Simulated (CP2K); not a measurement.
**CH6NPSi (SMILES C1NP[SiH2]1): PM6**

What is the vertical singlet–triplet gap of CH6NPSi at PM6? 

The results are computed with CP2K 2026.2.

1 further run of the same task is left out (set aside as unsound or not needed). Runs told in other sessions of the task aren't counted.

### Step 1. The structure to begin with

CH6NPSi: 10 atoms, total charge 0, spin state singlet. SMILES: `C1NP[SiH2]1`. The shape is that of a PBE0-D4/def2-TZVP optimisation.

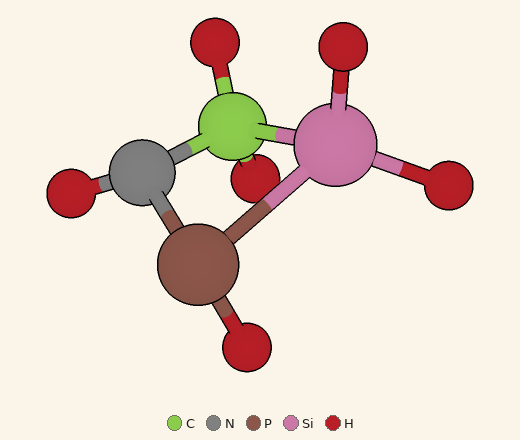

The structure, seen from a chosen angle (carbon green, nitrogen grey, phosphorus brown, silicon pink, hydrogen red).

### Step 2. A single-point energy at PM6

Input file qs.inp:

```
&GLOBAL
    PROJECT qs
    RUN_TYPE ENERGY
    PRINT_LEVEL MEDIUM
&END
&FORCE_EVAL
    METHOD Quickstep
    &DFT
        # Quickstep
        &QS
            METHOD PM6
            EPS_DEFAULT 1.0E-10
            &SE
                &COULOMB
                    CUTOFF [angstrom] 50
                    RC_RANGE [angstrom] 0
                &END
                &EXCHANGE
                    CUTOFF [angstrom] 50
                    RC_RANGE [angstrom] 0
                &END
            &END
        &END
        &POISSON
            PERIODIC NONE
            POISSON_SOLVER ANALYTIC
        &END
        &SCF
            SCF_GUESS ATOMIC
            EPS_SCF 1.0E-06
            MAX_SCF 100
            &DIAGONALIZATION
                ALGORITHM STANDARD
            &END
            &MIXING
                METHOD DIRECT_P_MIXING
                ALPHA 0.4
            &END
        &END
        &PRINT
            &MOMENTS
                PERIODIC F
                REFERENCE COM
                MAX_MOMENT 1
            &END
            &MO ON
                ENERGIES T
                OCCUPATION_NUMBERS T
                NDIGITS 6
                &EACH
                    QS_SCF 0
                &END
                ADD_LAST NUMERIC
            &END
            &HIRSHFELD OFF
            &END
        &END
    &END
    # structure
    &SUBSYS
        # box in angstrom
        &CELL
            ABC 13 13.6 13.5
            PERIODIC NONE
        &END
        &COORD
            C     -0.518900     0.753700    -0.280300
            N      0.388700     0.867200     0.865200
            P      0.973900    -0.716000     1.275900
            Si     0.382300    -0.797300    -0.907400
            H     -0.525900     1.647300    -0.910700
            H     -1.554200     0.512400     0.003600
            H      0.126500     1.500500     1.609100
            H     -0.253100    -1.393600     1.631500
            H      1.493100    -0.499900    -1.848100
            H     -0.429200    -1.925500    -1.435800
        &END
        &TOPOLOGY
            &CENTER_COORDINATES
            &END
        &END
    &END
&END
```

The run is started by

```
$ OMP_NUM_THREADS=1 cp2k.psmp -i qs.inp -o qs.out
```

Standard output (excerpt; [...] marks lines left out):

```text
CP2K| version string:                                       CP2K version 2026.2
[...]
 GLOBAL| Method name                                                        CP2K
[...]
 GLOBAL| Run type                                                         ENERGY
[...]
                             - Atoms:                                         10
[...]
                             - Spherical basis functions:                     32
[...]
 Number of electrons:                                                         24
[...]
     1 P_Mix/Diag. 0.40E+00    0.0     0.78131426       -15.9393431115 -1.59E+01
[...]
    17 DIIS/Diag.  0.20E-06    0.0     0.00000053       -22.1500450213 -1.22E-11
  *** SCF run converged in    17 steps ***
  Core-core repulsion energy [eV]:                           1392.31870741748139
  Core Hamiltonian energy [eV]:                              -950.10828838519819
  Two-electron integral energy [eV]:                        -2089.88759309119041
  Electronic energy [eV]:                                   -1995.05208493079340
  Total energy [eV]:                                         -602.73337751331212
  Atomic reference energy [eV]:                               599.57500584142940
  Heat of formation [kcal/mol]:                               -72.83378678097303
[...]
 SE_DIPOLE| Moment [Debye]          2.61090331       0.82320898       0.83749012
 SE_DIPOLE| Derivative [a.u.]       0.00000000       0.00000000       0.00000000
 ENERGY| Total FORCE_EVAL ( QS ) energy [hartree]            -22.150045021252744
[...]
```

Run time: 0.85 s. Hardware: 1 thread of Intel Xeon 6975P-C (Granite Rapids), shared host; peak memory 0.2 GiB.

### Step 3. The triplet at the same level

Input file job.inp:

```
&GLOBAL
 PROJECT job
 RUN_TYPE ENERGY
 PRINT_LEVEL MEDIUM
&END GLOBAL

&FORCE_EVAL
 METHOD QUICKSTEP
 &DFT
  MULTIPLICITY 3
  UKS T
  ! Quickstep
  &QS
   METHOD PM6
   EPS_DEFAULT 1.0E-10
   &SE
    &COULOMB
     CUTOFF [angstrom] 50
     RC_RANGE [angstrom] 0
    &END COULOMB
    &EXCHANGE
     CUTOFF [angstrom] 50
     RC_RANGE [angstrom] 0
    &END EXCHANGE
   &END SE
  &END QS
  &POISSON
   PERIODIC NONE
   POISSON_SOLVER ANALYTIC
  &END POISSON
  &SCF
   SCF_GUESS ATOMIC
   EPS_SCF 1.0E-06
   MAX_SCF 100
   &DIAGONALIZATION
    ALGORITHM STANDARD
   &END DIAGONALIZATION
   &MIXING
    METHOD DIRECT_P_MIXING
    ALPHA 0.4
   &END MIXING
  &END SCF
  &PRINT
   &MOMENTS
    PERIODIC F
    REFERENCE COM
    MAX_MOMENT 1
   &END MOMENTS
   &MO ON
    ENERGIES T
    OCCUPATION_NUMBERS T
    NDIGITS 6
    &EACH
     QS_SCF 0
    &END EACH
    ADD_LAST NUMERIC
   &END MO
   &HIRSHFELD OFF
   &END HIRSHFELD
  &END PRINT
 &END DFT
 &SUBSYS
  &CELL
   ABC 13 13.6 13.5
   PERIODIC NONE
  &END CELL
  &COORD
   C     -0.518900     0.753700    -0.280300
   N      0.388700     0.867200     0.865200
   P      0.973900    -0.716000     1.275900
   Si     0.382300    -0.797300    -0.907400
   H     -0.525900     1.647300    -0.910700
   H     -1.554200     0.512400     0.003600
   H      0.126500     1.500500     1.609100
   H     -0.253100    -1.393600     1.631500
   H      1.493100    -0.499900    -1.848100
   H     -0.429200    -1.925500    -1.435800
  &END COORD
  &TOPOLOGY
   &CENTER_COORDINATES
   &END CENTER_COORDINATES
  &END TOPOLOGY
 &END SUBSYS
&END FORCE_EVAL
```

The run is started by

```
$ OMP_NUM_THREADS=1 cp2k.psmp -i job.inp > job.out 2>&1
```

Standard output (excerpt; [...] marks lines left out):

```text
CP2K| version string:                                       CP2K version 2026.2
[...]
 GLOBAL| Method name                                                        CP2K
[...]
 GLOBAL| Run type                                                         ENERGY
[...]
                             - Atoms:                                         10
[...]
                             - Spherical basis functions:                     32
[...]
 Number of electrons:                                                         13
[...]
     1 P_Mix/Diag. 0.40E+00    0.0     0.38617875       -15.9393431115 -1.59E+01
[...]
    25 DIIS/Diag.  0.21E-06    0.0     0.00000064       -22.0562616320 -1.11E-11
  *** SCF run converged in    25 steps ***
  Core-core repulsion energy [eV]:                           1392.31870741748139
  Core Hamiltonian energy [eV]:                              -943.19187561117758
  Two-electron integral energy [eV]:                        -2098.61646703316546
  Electronic energy [eV]:                                   -1992.50010912776042
  Total energy [eV]:                                         -600.18140171027903
  Atomic reference energy [eV]:                               599.57500584142940
  Heat of formation [kcal/mol]:                               -13.98382204660863
[...]
 SE_DIPOLE| Moment [Debye]          2.52362081      -1.15348400       0.37418030
 SE_DIPOLE| Derivative [a.u.]       0.00000000       0.00000000       0.00000000
 ENERGY| Total FORCE_EVAL ( QS ) energy [hartree]            -22.056261632047487
[...]
```

It took 0.95 s on 1 thread of Intel Xeon 6975P-C (Granite Rapids), shared host; peak memory 0.2 GiB.

### Step 4. Outcome

At PM6:

```
                                        quantity           value
                           singlet: total energy    -22.15005 Eh
                          singlet: dipole moment          2.86 D
                            singlet: HOMO energy        -8.87 eV
                      singlet: heat of formation  -72.8 kcal/mol
                           triplet: total energy    -22.05626 Eh
                          triplet: dipole moment          2.80 D
     triplet: HOMO energy (highest over α and β)        -6.09 eV
                      triplet: heat of formation  -14.0 kcal/mol
vertical energy of the triplet above the singlet        2.552 eV
```

**Reading.** At this shape the triplet lies 2.55 eV (246 kJ/mol) above the singlet.
